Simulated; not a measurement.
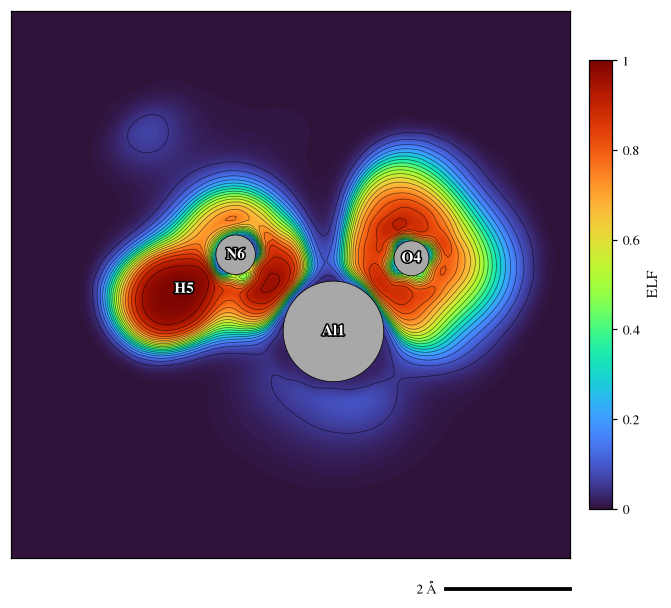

*CH8AlNO3. ELF on the plane of atoms O4, Al1 and N6. Grey discs cover the atomic cores.*

The reactant side of a reaction path; geometry: PBE0-D4/def2-TZVP.

These are results of an electronic-structure code, RKS PBE0-D4/def2-TZVPP, not measurements.

The calculation's input:

```
crystal:
  periodic: [false, false, false]
  atoms:
    - {symbol: Al, position_ang: [-0.261547, -0.870856, -0.565031]}
    - {symbol: O, position_ang: [0.494813, -1.178522, -2.082079]}
    - {symbol: O, position_ang: [0.285884, -1.804221, 0.777744]}
    - {symbol: O, position_ang: [-1.919044, -0.398114, -0.569575]}
    - {symbol: H, position_ang: [1.562222, 0.828448, -0.285639]}
    - {symbol: N, position_ang: [0.561379, 0.903868, -0.131696]}
    - {symbol: C, position_ang: [0.275305, 1.360791, 1.237522]}
    - {symbol: H, position_ang: [-0.028146, -1.313928, -2.869106]}
    - {symbol: H, position_ang: [0.810006, -2.587973, 0.626209]}
    - {symbol: H, position_ang: [-2.568200, -0.886074, -0.068020]}
    - {symbol: H, position_ang: [0.215076, 1.575046, -0.810585]}
    - {symbol: H, position_ang: [-0.804499, 1.451067, 1.347995]}
    - {symbol: H, position_ang: [0.748062, 2.319644, 1.459426]}
    - {symbol: H, position_ang: [0.628591, 0.600923, 1.933033]}
basis:
  gaussian: {orbitals: def2-TZVPP}
hamiltonian: {xc: pbe0, dispersion: d4}
output: {orbitals: {seedname: orbitals}}
```

Run with:

```sh
dft run in.yaml --threads 8 --pin off --events-out ev --progress --plain --max-ram 19148MiB
```

Q: Interpret the plot.

A:
- The section cuts through Al, O, H and N sites.
- Al–O (1.72 Å): the ELF peaks at about 0.90 in the valence shell of O, 0.7 Å from its nucleus, and is about 0.45 at the midpoint.
- Al–N (2.00 Å): the ELF peaks at about 0.95 in the valence shell of N, 0.8 Å from its nucleus, and is about 0.80 at the midpoint.
- N–H (1.02 Å): the ELF climbs to about 1 towards the hydrogen, as it does in any bond to H: a covalent bond by its length.
- The ELF also peaks beside O4, away from the bonds: lone-pair regions.

The PBE0-D4/def2-TZVPP run behind this (14 atoms in its input) took 6 s of wall time on 8 threads of Intel Xeon at 2.5 GHz. The host was shared with other jobs. The program was a development build.
